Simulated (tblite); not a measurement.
**Geometry relaxation, with input and output: C₄H₇AlClN**

- system: C₄H₇AlClN
- method: GFN2-xTB geometry optimisation, gas phase (tblite 0.8.0)

It belongs to a series of runs on one base structure; here: H on C replaced by vinyl.

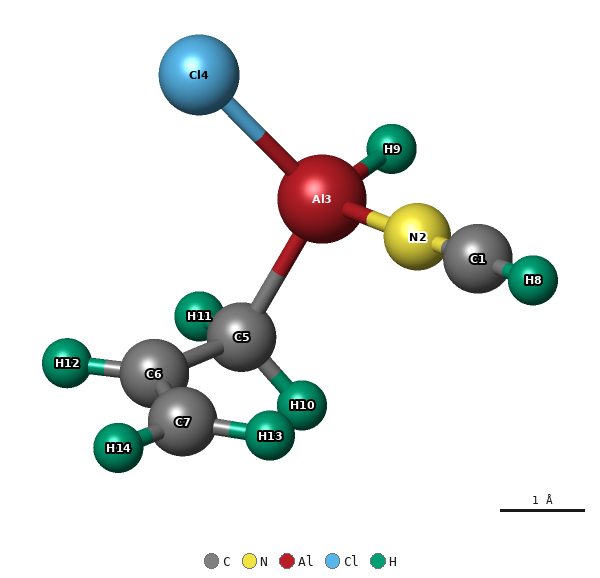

**Figure 1.** The input geometry (ball-and-stick view, seen at a tilt; atoms are numbered from 1 in the order of the input). Sticks mark near contacts. Bond lengths as drawn: Al–C 2.01 Å, Al–Cl 2.21 Å, Al–H 1.59 Å, Al–N 1.87 Å, C–C 1.34 to 1.51 Å, C–H 1.07 to 1.11 Å and C–N 1.15 Å.

Summary:

- outcome: converged
- total energy: −562.1525 eV
- hardware: 1 CPU thread, shared host
- wall time: 2.1 s
- peak memory: 0.18 GiB

Input file:
```
{"job": {"kind": "relax", "xc": "GFN2-xTB", "basis": "xTB"}, "charge": 0, "multiplicity": 1}
C      2.138300     1.938500     0.609300
N      1.766600     0.850200     0.502700
Al     1.198000    -0.924500     0.355900
Cl     1.748300    -1.695600    -1.646200
C     -0.802500    -0.990500     0.572600
C     -1.512000    -0.432300    -0.639300
C     -1.537600     0.883600    -0.892800
H      2.463200     2.948400     0.703700
H      1.877900    -1.814300     1.488800
H     -1.105600    -0.435200     1.483800
H     -1.086300    -2.056500     0.691500
H     -2.039200    -1.113900    -1.297400
H     -1.043500     1.588900    -0.224100
H     -2.066300     1.252900    -1.760600
```

The first line tells a small driver script what to run in tblite; the rest is the geometry in Å.

Launched with:
```bash
OMP_NUM_THREADS=1 python <driver script> task.json out
```

Log:
```
step      E/eV     max force
  0    -561.56694    3.038
  1    -561.73514    3.218
  2    -561.87106    3.546
  3    -561.98271    1.101
  4    -562.00128    0.450
  5    -562.01273    0.287
  6    -562.02699    0.278
  7    -562.03468    0.308
  8    -562.04549    0.360
  9    -562.05471    0.384
 10    -562.06495    0.279
 11    -562.07379    0.300
 12    -562.08141    0.279
 13    -562.08850    0.252
 14    -562.09424    0.249
 15    -562.09772    0.137
 16    -562.09983    0.131
 17    -562.10168    0.124
 18    -562.10315    0.119
 19    -562.10423    0.090
 20    -562.10521    0.089
 21    -562.10647    0.097
 22    -562.10833    0.139
 23    -562.11089    0.179
 24    -562.11380    0.177
 25    -562.11644    0.143
 26    -562.11837    0.134
 27    -562.11986    0.094
 28    -562.12102    0.074
 29    -562.12169    0.052
 30    -562.12203    0.049
 31    -562.12231    0.047
 32    -562.12264    0.053
 33    -562.12304    0.054
 34    -562.12336    0.044
 35    -562.12356    0.039
 36    -562.12372    0.041
 37    -562.12390    0.042
 38    -562.12416    0.048
 39    -562.12445    0.059
 40    -562.12471    0.057
 41    -562.12492    0.043
 42    -562.12507    0.045
 43    -562.12521    0.042
 44    -562.12540    0.061
 45    -562.12565    0.063
 46    -562.12594    0.046
 47    -562.12623    0.049
 48    -562.12656    0.053
 49    -562.12703    0.081
 50    -562.12774    0.100
 51    -562.12853    0.075
 52    -562.12918    0.056
 53    -562.12954    0.052
 54    -562.12984    0.054
 55    -562.13024    0.061
 56    -562.13070    0.043
 57    -562.13104    0.044
 58    -562.13129    0.050
 59    -562.13154    0.042
 60    -562.13230    0.061
 61    -562.13277    0.064
 62    -562.13315    0.048
 63    -562.13341    0.046
 64    -562.13374    0.058
 65    -562.13413    0.067
 66    -562.13456    0.056
 67    -562.13495    0.057
 68    -562.13538    0.061
 69    -562.13587    0.060
 70    -562.13632    0.056
 71    -562.13669    0.048
 72    -562.13692    0.051
 73    -562.13727    0.065
 74    -562.13756    0.062
 75    -562.13804    0.048
 76    -562.13821    0.036
 77    -562.13849    0.037
 78    -562.13867    0.039
 79    -562.13893    0.039
 80    -562.13930    0.050
 81    -562.13981    0.053
 82    -562.14029    0.050
 83    -562.14067    0.072
 84    -562.14093    0.034
 85    -562.14117    0.038
 86    -562.14148    0.051
 87    -562.14187    0.049
 88    -562.14230    0.108
 89    -562.14268    0.069
 90    -562.14298    0.051
 91    -562.14325    0.047
 92    -562.14371    0.092
 93    -562.14423    0.111
 94    -562.14473    0.086
 95    -562.14503    0.033
 96    -562.14519    0.032
 97    -562.14528    0.029
 98    -562.14538    0.032
 99    -562.14551    0.048
100    -562.14569    0.028
101    -562.14589    0.044
102    -562.14606    0.043
103    -562.14620    0.028
104    -562.14628    0.033
105    -562.14634    0.025
106    -562.14638    0.023
107    -562.14641    0.016
108    -562.14643    0.016
109    -562.14648    0.019
110    -562.14662    0.034
111    -562.14682    0.045
112    -562.14713    0.047
113    -562.14741    0.058
114    -562.14764    0.056
115    -562.14785    0.042
116    -562.14810    0.048
117    -562.14836    0.050
118    -562.14854    0.035
119    -562.14867    0.040
120    -562.14884    0.039
121    -562.14917    0.061
122    -562.14981    0.076
123    -562.15068    0.086
124    -562.15131    0.079
125    -562.15175    0.112
126    -562.15207    0.099
127    -562.15204    0.171
128    -562.15235    0.030
129    -562.15242    0.040
130    -562.15247    0.029
131    -562.15248    0.008
```

Trajectory as extended XYZ (Å, eV, eV/Å), 8 of the 132 frames kept, from step=0 to step=131:
```
14
Properties=species:S:1:pos:R:3:forces:R:3 step=0 energy=-561.56694
C     2.1383    1.9385    0.6093   -0.2000  -0.6060  -0.1250
N     1.7666    0.8502    0.5027    0.5680   1.4880   0.1610
Al    1.1980   -0.9245    0.3559    0.0740  -2.7410  -1.3090
Cl    1.7483   -1.6956   -1.6462   -0.2190   0.8670   1.4450
C    -0.8025   -0.9905    0.5726   -0.6440   0.3300  -0.4030
C    -1.5120   -0.4323   -0.6393    0.2170   0.7530   0.7930
C    -1.5376    0.8836   -0.8928   -0.0900  -0.7480  -0.0130
H     2.4632    2.9484    0.7037   -0.0780  -0.1620   0.0040
H     1.8779   -1.8143    1.4888    0.0400   0.6580  -0.2790
H    -1.1056   -0.4352    1.4838   -0.0890  -0.3360  -0.3710
H    -1.0863   -2.0565    0.6915    0.2220   0.4700   0.1380
H    -2.0392   -1.1139   -1.2974    0.2300   0.0100   0.0770
H    -1.0435    1.5889   -0.2241   -0.1770  -0.1610  -0.3190
H    -2.0663    1.2529   -1.7606    0.1480   0.1770   0.2010
14
Properties=species:S:1:pos:R:3:forces:R:3 step=19 energy=-562.10423
C     2.1108    1.8389    0.5887   -0.0220   0.0340   0.0060
N     1.7765    0.7541    0.4889   -0.0760  -0.0150   0.0160
Al    1.1675   -1.1670    0.3027    0.0380  -0.0240  -0.0780
Cl    1.8892   -1.5153   -1.5755    0.0100  -0.0130  -0.0010
C    -0.8384   -1.0011    0.5678    0.0630  -0.0080   0.0200
C    -1.5155   -0.3988   -0.6115   -0.0400  -0.0170   0.0400
C    -1.5627    0.8954   -0.8913   -0.0060   0.0110  -0.0150
H     2.4049    2.8519    0.6885    0.0250   0.0000  -0.0120
H     2.0385   -1.6422    1.4790   -0.0220  -0.0250   0.0340
H    -1.0544   -0.4190    1.4704    0.0330   0.0630   0.0030
H    -1.2537   -2.0005    0.7478   -0.0180  -0.0310   0.0300
H    -1.9912   -1.0948   -1.2909    0.0270  -0.0150  -0.0530
H    -1.1034    1.6332   -0.2502   -0.0160  -0.0050   0.0170
H    -2.0687    1.2648   -1.7663    0.0050   0.0450  -0.0060
14
Properties=species:S:1:pos:R:3:forces:R:3 step=37 energy=-562.12390
C     2.0487    1.8133    0.5815    0.0050   0.0100  -0.0070
N     1.6194    0.7609    0.5072    0.0020   0.0030  -0.0130
Al    1.1720   -1.2093    0.2674    0.0070  -0.0090  -0.0010
Cl    1.9823   -1.5173   -1.5806   -0.0050  -0.0010   0.0140
C    -0.8212   -1.0050    0.5584    0.0240  -0.0140   0.0100
C    -1.4922   -0.4021   -0.6217   -0.0040  -0.0100   0.0020
C    -1.5765    0.8969   -0.8703   -0.0160   0.0170   0.0130
H     2.4318    2.7989    0.6550    0.0030  -0.0080  -0.0020
H     2.0264   -1.6618    1.4683    0.0010  -0.0030  -0.0030
H    -0.9233   -0.3413    1.4276   -0.0240  -0.0030   0.0100
H    -1.3221   -1.9429    0.8220    0.0050  -0.0110   0.0220
H    -1.9108   -1.1029   -1.3333    0.0040  -0.0010  -0.0420
H    -1.1748    1.6266   -0.1844    0.0020   0.0330   0.0250
H    -2.0605    1.2854   -1.7492   -0.0050  -0.0020  -0.0280
14
Properties=species:S:1:pos:R:3:forces:R:3 step=56 energy=-562.13070
C     2.0615    1.8018    0.5115    0.0050   0.0070   0.0050
N     1.5798    0.7764    0.3936    0.0080   0.0310   0.0120
Al    1.1627   -1.2131    0.2920   -0.0340   0.0050  -0.0130
Cl    1.9760   -1.5569   -1.5493   -0.0150  -0.0220  -0.0020
C    -0.8318   -1.0001    0.5877    0.0340  -0.0210   0.0130
C    -1.4295   -0.3833   -0.6236   -0.0180  -0.0360   0.0010
C    -1.6175    0.9147   -0.8208    0.0350  -0.0010  -0.0010
H     2.4936    2.7638    0.6226   -0.0060  -0.0210  -0.0070
H     2.0244   -1.6726    1.4833    0.0160   0.0240   0.0190
H    -0.9858   -0.3506    1.4586   -0.0010  -0.0030   0.0030
H    -1.3370   -1.9473    0.8104   -0.0130   0.0150  -0.0130
H    -1.6959   -1.0748   -1.4140    0.0080  -0.0080  -0.0420
H    -1.3816    1.6437   -0.0609    0.0110   0.0150   0.0150
H    -2.0195    1.2979   -1.7430   -0.0290   0.0150   0.0090
14
Properties=species:S:1:pos:R:3:forces:R:3 step=75 energy=-562.13804
C     2.0846    1.7964    0.4633   -0.0130  -0.0090  -0.0040
N     1.5451    0.8015    0.3328   -0.0060   0.0180  -0.0090
Al    1.1499   -1.2007    0.3191    0.0050   0.0070   0.0040
Cl    1.9000   -1.6889   -1.5140    0.0280  -0.0110  -0.0040
C    -0.8482   -1.0279    0.5837   -0.0090   0.0050  -0.0100
C    -1.3776   -0.3730   -0.6425   -0.0100  -0.0020  -0.0010
C    -1.6345    0.9220   -0.7705    0.0130   0.0000  -0.0060
H     2.5676    2.7321    0.5853    0.0010  -0.0170  -0.0020
H     2.0705   -1.5088    1.5215   -0.0190   0.0110  -0.0080
H    -1.0554   -0.4034    1.4609   -0.0070  -0.0080   0.0080
H    -1.3699   -1.9784    0.7416    0.0050  -0.0200   0.0000
H    -1.5289   -1.0220   -1.4975    0.0060  -0.0150   0.0000
H    -1.5169    1.6014    0.0590    0.0120   0.0460   0.0070
H    -1.9870    1.3492   -1.6948   -0.0050  -0.0040   0.0240
14
Properties=species:S:1:pos:R:3:forces:R:3 step=94 energy=-562.14473
C     2.0587    1.7923    0.4154   -0.0250  -0.0360  -0.0160
N     1.4584    0.8410    0.2283    0.0460   0.0720   0.0120
Al    1.1466   -1.1763    0.3200    0.0150   0.0050   0.0130
Cl    1.9732   -1.7509   -1.4538    0.0070   0.0020   0.0020
C    -0.8569   -1.0654    0.5686   -0.0210   0.0180  -0.0350
C    -1.3865   -0.3648   -0.6308   -0.0190   0.0280  -0.0210
C    -1.6037    0.9409   -0.7388    0.0140  -0.0130   0.0070
H     2.6016    2.6872    0.5879   -0.0270  -0.0320  -0.0100
H     2.0473   -1.3898    1.5615   -0.0130  -0.0010  -0.0130
H    -1.0776   -0.4908    1.4755   -0.0060   0.0090  -0.0030
H    -1.3616   -2.0313    0.6706   -0.0070  -0.0290   0.0290
H    -1.5804   -0.9921   -1.4939    0.0150  -0.0080   0.0080
H    -1.4497    1.6172    0.0885    0.0110  -0.0190   0.0130
H    -1.9702    1.3822   -1.6510    0.0100   0.0030   0.0160
14
Properties=species:S:1:pos:R:3:forces:R:3 step=112 energy=-562.14713
C     2.0328    1.8005    0.3709    0.0190  -0.0290  -0.0310
N     1.4303    0.8515    0.1805   -0.0200   0.0190   0.0230
Al    1.1343   -1.1669    0.3260    0.0120  -0.0170   0.0080
Cl    2.0085   -1.7659   -1.4170   -0.0060   0.0030  -0.0020
C    -0.8741   -1.0932    0.5592   -0.0050   0.0190  -0.0400
C    -1.3841   -0.3677   -0.6326    0.0090   0.0100  -0.0170
C    -1.5676    0.9453   -0.7075   -0.0110   0.0160  -0.0040
H     2.5885    2.6869    0.5393   -0.0210   0.0110   0.0020
H     2.0156   -1.3434    1.5855    0.0030  -0.0030   0.0050
H    -1.1000   -0.5283    1.4707   -0.0050   0.0000   0.0110
H    -1.3807   -2.0586    0.6445   -0.0060  -0.0380   0.0170
H    -1.5803   -0.9729   -1.5110    0.0160   0.0030   0.0170
H    -1.4118    1.5860    0.1473    0.0130   0.0110  -0.0030
H    -1.9121    1.4263   -1.6079    0.0010  -0.0050   0.0120
14
Properties=species:S:1:pos:R:3:forces:R:3 step=131 energy=-562.15248
C     1.9357    1.8081    0.2312   -0.0020  -0.0050  -0.0010
N     1.3320    0.8414    0.1800    0.0060   0.0050   0.0030
Al    1.1140   -1.1843    0.3890    0.0050   0.0010   0.0000
Cl    2.0189   -1.7800   -1.3413    0.0030  -0.0020  -0.0010
C    -0.9063   -1.1523    0.5496   -0.0030   0.0000  -0.0020
C    -1.3161   -0.3383   -0.6199    0.0000   0.0000   0.0000
C    -1.4645    0.9835   -0.6191   -0.0050  -0.0010   0.0000
H     2.4730    2.7200    0.2733    0.0010   0.0000  -0.0020
H     1.9736   -1.3419    1.6633   -0.0020  -0.0010   0.0020
H    -1.1875   -0.6514    1.4824    0.0000  -0.0040  -0.0030
H    -1.4165   -2.1198    0.5305    0.0000   0.0020   0.0020
H    -1.4562   -0.8776   -1.5500    0.0000   0.0020   0.0020
H    -1.3693    1.5622    0.2871   -0.0010  -0.0010  -0.0010
H    -1.7314    1.5299   -1.5082   -0.0010   0.0020   0.0010
```

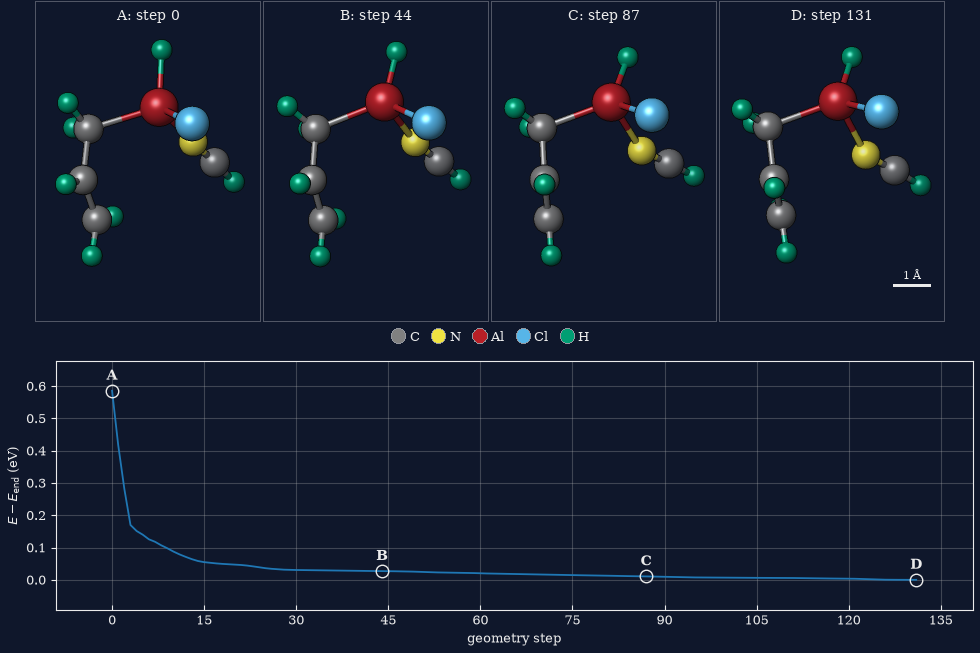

**Figure 2.** Frames of the relaxation (ball-and-stick view, seen at a tilt) above the curves, on which the letters mark them (steps are counted from 0).

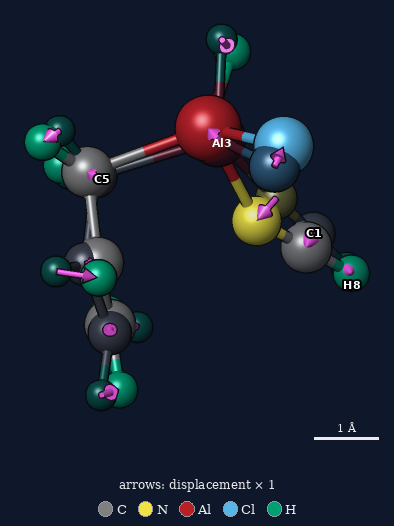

**Figure 3.** Start (faint) and end (solid) with the displacements as pink arrows, at true length (ball-and-stick view, seen at a tilt). The two geometries are laid on each other by the best rigid fit. The energy falls by 0.586 eV in 131 geometry steps. The largest force component goes from 2.7 to 0.006 eV/Å. The largest move after the best rigid fit is that of H12, 0.68 Å. Largest moves by element: H 0.68 Å, N 0.54 Å, C 0.45 Å, Cl 0.40 Å, Al 0.27 Å. Distances before and after: N2–Al3 1.869 → 2.048 Å, Al3–Cl4 2.215 → 2.041 Å, Al3–H9 1.593 → 1.545 Å, C5–C6 1.511 → 1.483 Å. Among the angles that change: C1–N2–Al3 178.7° → 152.9°, N2–Al3–C5 109.0° → 95.7°, N2–Al3–H9 110.2° → 97.2°. (Atoms are counted from 1 in the order of the input.)

Hardware: one thread of Intel Xeon at 2.7 GHz. The machine was shared with other jobs.
